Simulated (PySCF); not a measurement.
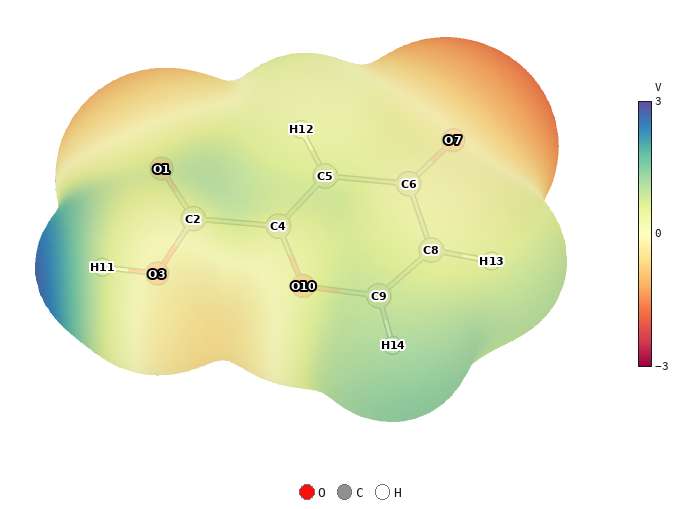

*C₆H₄O₄. The molecular electrostatic potential painted on the density surface at 0.001 e/bohr³, seen at a tilt; red is negative and blue positive.*

Geometry: GFN2-xTB.

Computed with CAM-B3LYP/def2-SVPD, SCF density, gas phase (PySCF).

```xyz
14

O     2.7757    0.9948    0.0012
C     2.0952    0.0178    0.1597
O     2.5794   -1.1848    0.4597
C     0.6048    0.0182    0.0416
C    -0.0779    1.1430   -0.2554
C    -1.5401    1.1372   -0.3698
O    -2.2018    2.1208   -0.6350
C    -2.1025   -0.1932   -0.1258
C    -1.3125   -1.2381    0.1626
O     0.0227   -1.1776    0.2540
H     3.5470   -1.1553    0.5304
H     0.4589    2.0653   -0.4120
H    -3.1719   -0.3100   -0.1845
H    -1.6775   -2.2387    0.3511
```

Question: Where is the surface potential most negative and most positive?

Answer: The most negative region (about −1.7 V) lies over O7, the most positive (about +2.6 V) over H11. O7 is a likely acceptor of a hydrogen bond.

Cost: the TDDFT CAM-B3LYP/def2-SVPD run behind this (14 atoms in its input) took 92 s (wall time) on one thread of Arm Neoverse V1, with a peak memory of 1.1 GiB. The host was shared with other jobs.
